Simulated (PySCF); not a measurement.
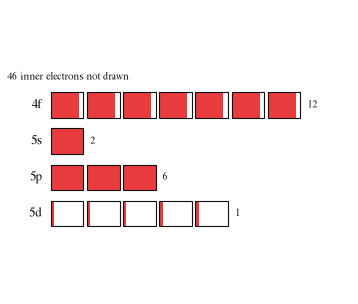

Figure 1. The outer shells of the nominal configuration: a box for each of the 2l + 1 orbitals, shaded by the share of the shell that is filled, with the electron count at the right.

## Tm²⁺: atomic calculation

System: Tm²⁺, configuration 1s2 2s2 2p6 3s2 3p6 3d10 4s2 4p6 4d10 4f12 5s2 5p6 5d1, multiplicity 4.
Method: unrestricted B97-3, cc-pVDZ-X2C, spin-free X2C-1e, Gaussian nucleus (PySCF).

## The input
```python
from pyscf import gto, scf, dft, mp, cc
import basis_set_exchange as bse
mol = gto.M(atom="Tm 0 0 0", charge=2, spin=3, symmetry="D2h",
            basis=gto.basis.parse(bse.get_basis("cc-pVDZ-X2C", elements=["Tm"], fmt="nwchem", header=False)),
            nucmod="G")
mf = dft.UKS(mol, xc="HYB_GGA_XC_B97_3").sfx2c1e()
mf.irrep_nelec = {'Ag': (10, 9), 'B1g': (2, 2), 'B2g': (2, 2), 'B3g': (2, 2), 'Au': (1, 1), 'B1u': (6, 4), 'B2u': (6, 6), 'B3u': (6, 6)}
mf.kernel()
```

The script is an equivalent of what the driver set up; the driver started from orbitals of its own, so the log can be shorter than this script's would be, and it computed the properties (radii, ⟨L²⟩, response) afterwards. It held the occupations shell by shell, which the script's counts by irreducible representation don't always enforce.

Hardware: 1 thread of Arm Neoverse V2, 23 GiB of memory available, shared host.

The run was one of a batch that the task file lists, launched with:
```bash
OMP_NUM_THREADS=1 python <driver script> TASK.json OUT
```

## The program's output (extracts)
```
damping factor = 0
level_shift factor = 0
DIIS = <class 'pyscf.scf.diis.CDIIS'>
diis_start_cycle = 1
diis_space = 10
diis_damp = 0
SCF conv_tol = 1e-09
SCF conv_tol_grad = None
number electrons alpha = 35  beta = 32
XC functionals = HYB_GGA_XC_B97_3
    T. W. Keal and D. J. Tozer.,  J. Chem. Phys. 123, 121103 (2005)
cycle= 1 E= -13565.8432004722  delta_E= -0.00633  |g|= 0.263  |ddm|= 0.202
cycle= 2 E= -13565.8295709434  delta_E= 0.0136  |g|= 0.448  |ddm|= 0.227
cycle= 3 E= -13565.8496781605  delta_E= -0.0201  |g|= 0.0116  |ddm|= 0.141
cycle= 4 E= -13565.8496935334  delta_E= -1.54e-05  |g|= 0.000575  |ddm|= 0.00618
cycle= 5 E= -13565.8496936519  delta_E= -1.18e-07  |g|= 7.8e-05  |ddm|= 0.00179
cycle= 6 E= -13565.8496937027  delta_E= -5.07e-08  |g|= 5.59e-05  |ddm|= 0.00158
cycle= 7 E= -13565.8496937578  delta_E= -5.51e-08  |g|= 5.25e-05  |ddm|= 0.00181
cycle= 8 E= -13565.8496942033  delta_E= -4.46e-07  |g|= 3.27e-05  |ddm|= 0.0189
cycle= 9 E= -13565.8496944391  delta_E= -2.36e-07  |g|= 2.2e-05  |ddm|= 0.0259
cycle= 10 E= -13565.8496944391  delta_E= -7.64e-11  |g|= 1.69e-05  |ddm|= 2.52e-05
converged SCF energy = -13565.8496944391  <S^2> = 3.7506745  2S+1 = 4.0003372
```

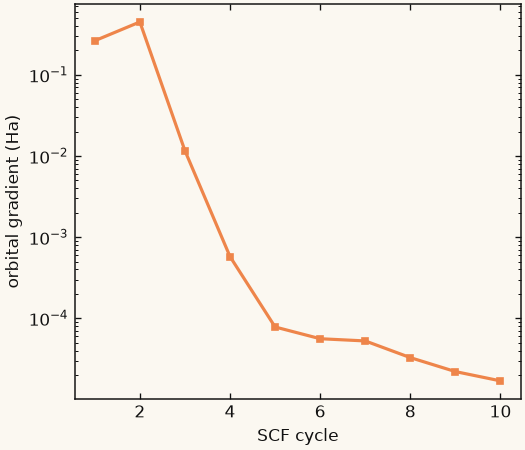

Figure 2. Convergence: orbital gradient against the SCF cycle. The residual falls almost steadily, with no more than small rises or pauses. It goes from 0.26 to 1.7×10⁻⁵ in 10 steps.

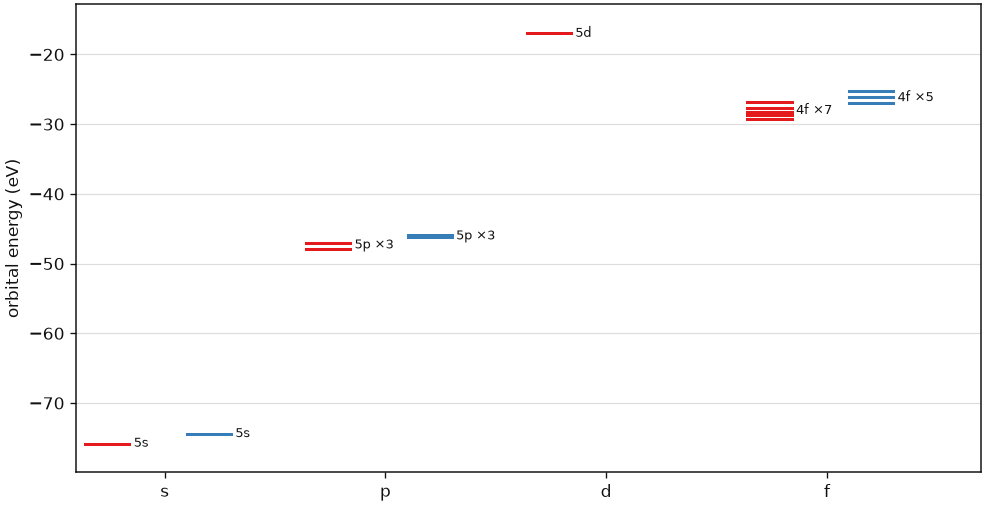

Figure 3. Orbital energies of the mean field, from the top down to −75.8 eV, by angular momentum, α spin at the left of each column and β at the right; ×n counts the orbitals under one label. The highest filled orbital is 5d α at −16.9 eV, the lowest empty one f β at −16.7 eV.

## Key numbers

```tsv
quantity	value
outcome	converged
total energy	−13565.8497 hartree
⟨S²⟩	3.751
⟨L²⟩	30.01
SCF iterations	10
wall time	6.4 s
```

## Remarks

This is not the ground configuration of the species. ⟨L²⟩ departs from that of the intended term, so the determinant mixes terms.
